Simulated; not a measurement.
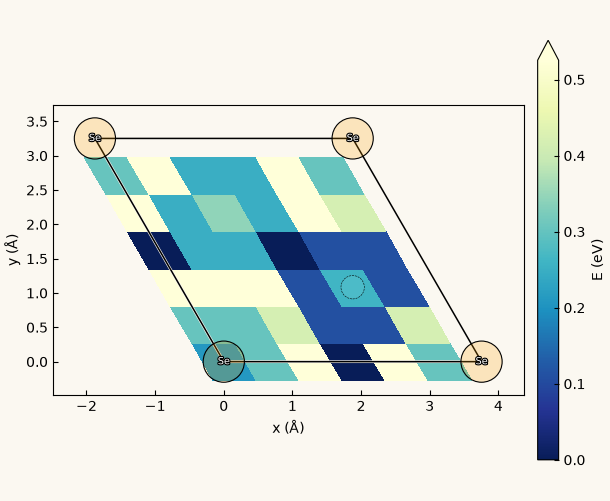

Energy landscape of H on a two-dimensional sheet of ZrSe₂ of the 1T type (3 atoms of substrate and one adsorbate in a 1 × 1 cell). H is moved over the surface cell; relaxed at each place: the height of the adsorbate's atoms; substrate rigid; the origin of the map has the adsorbate above Se2. Places are given modulo a cell vector. The map is drawn in real space over the plane of the surface. Grid: 6 × 6 points; 10 points were computed and 26 follow by symmetry. All energies are given in eV relative to the lowest grid point. At some places the adsorbate sinks to or below the level of the top layer. The magnetic moment jumps between some neighbouring points. With one adsorbate in each 1 × 1 cell, its nearest image is 3.8 Å away, so neighbouring adsorbates interact. Level of theory: DFT PBE+D3(BJ), scalar-relativistic, plane waves, PAW. Settings: cutoff 420 eV, k-mesh 9×9×1, gaussian smearing 0.05 eV, spin-polarised.

Drawn: one coloured cell a grid point, labelled circles for the atoms of the top layer and small ones for the second layer, the outline of one cell of the plane, one colour for all values above the top of the scale. 

**What does the map say about the system?**

The lowest grid point is at a place at or below the level of the top layer, (0/6, 3/6) of the cell vectors. The same energy is found at a place at or below the level of the top layer, (3/6, 0/6) of the cell vectors; a place at or below the level of the top layer, (3/6, 3/6) of the cell vectors. The highest grid point, (0/6, 2/6) of the cell vectors [nearest 1 Se at 1.51 Å], lies 0.525 eV above the lowest. At the lowest point the adsorbate has 2 Se at 1.88 Å as nearest neighbours, at the highest 1 Se at 1.51 Å. Its relaxed height above the top atom is 0.04 Å at the lowest and 0.85 Å at the highest point.

The input of one point:

```yaml
crystal:
  lattice:
    - [3.7546338431, 0.0, 0.0]
    - [-1.8773169215, 3.2516082901, 0.0]
    - [0.0, 0.0, 18.6876060375]
  atoms:
    - { symbol: Zr, position: [0.0, 0.0, 0.2993322423] }
    - { symbol: Se, position: [0.3333333333, 0.6666666667, 0.3846188764] }
    - { symbol: Se, position: [0.6666666667, 0.3333333333, 0.2140456082] }
    - { symbol: H, position: [0.3333333333, 1.1666666667, 0.3926180414], spin: 1.0 }
basis:
  ecutwfc: 420
kpoints:
  mp_grid: { grid: [9, 9, 1] }
hamiltonian:
  xc: pbe
  pseudopotentials: { kind: paw, paw: { folder: soft_1 } }
  dispersion: d3bj
scf:
  occupations: { method: gaussian, width: 0.05 }
output:
  forces: true
  eigenvalues: true
  populations: true
magnetization:
  spin_polarized: true
relax:
  adjacent_minimum: "off"
  f_tol: 0.025
  max_steps: 16
  constraints: [{ sites: [0, 1, 2] }, { sites: [3], fix: xy }]
efield:
  axis: 3
  dipole_correction: true
  ramp_width: 0.04
```

Each point was launched as `dft run input.yaml --threads 1 --pin off --max-ram 3072MiB --backend cpu --events-out ev --progress --plain --runs-dir out`. The whole map (10 points run) took 20 min on 1 thread of Intel(R) Xeon(R) Platinum 8488C (Sapphire Rapids), with other jobs on the host.
